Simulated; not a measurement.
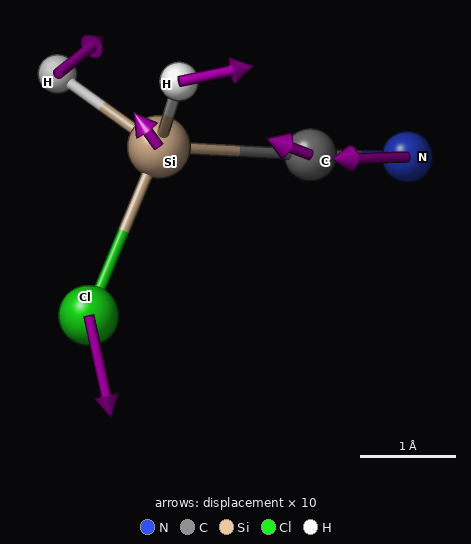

This is a relaxation of CH2ClNSi (coarse preliminary run). The starting structure is drawn; purple arrows show the displacements, magnified 10 times. The two geometries are superimposed by the best rigid fit.

Style: ball-and-stick. Shown at a tilt.

The start comes from a force field.

These are results of RKS PBE-D4/def2-SVP, not measurements.

The input:
```yaml
crystal:
  periodic: [false, false, false]
  atoms:
    - {symbol: N, position_ang: [0.766900, -2.298900, 0.909100]}
    - {symbol: C, position_ang: [0.411900, -1.209200, 0.493800]}
    - {symbol: Si, position_ang: [-0.083100, 0.491500, -0.159600]}
    - {symbol: Cl, position_ang: [-1.830100, 0.456700, -1.029900]}
    - {symbol: H, position_ang: [0.899900, 0.975800, -1.200000]}
    - {symbol: H, position_ang: [-0.123500, 1.520100, 0.940400]}
basis:
  gaussian: {orbitals: def2-SVP}
hamiltonian: {xc: pbe, dispersion: d4}
relax: {f_tol: 0.03, max_steps: 200}
```

### Describe the change and its energy.

The atom that moves furthest after the best rigid fit is Cl4 (0.11 Å). Largest moves by element: Cl 0.11 Å, N 0.10 Å, H 0.09 Å, C 0.06 Å, Si 0.05 Å. Among the contacts that change: Si3–Cl4 1.952 → 2.066 Å, N1–C2 1.219 → 1.173 Å, C2–Si3 1.888 → 1.862 Å, Si3–H5 1.511 → 1.495 Å. Among the angles between lasting bonds that change: H5–Si3–H6 107.5° → 112.5°, C2–Si3–H6 111.7° → 107.7°, Cl4–Si3–H5 106.3° → 110.2°. After 3 geometry steps the energy has fallen by 7.23 kcal/mol. The largest force component goes from 4 to 0.027 eV/Å.

Timing: a run of the calculation behind this (6 atoms in its input) took 4.7 s of wall time on 2 threads (processor not recorded). The program was a development build.
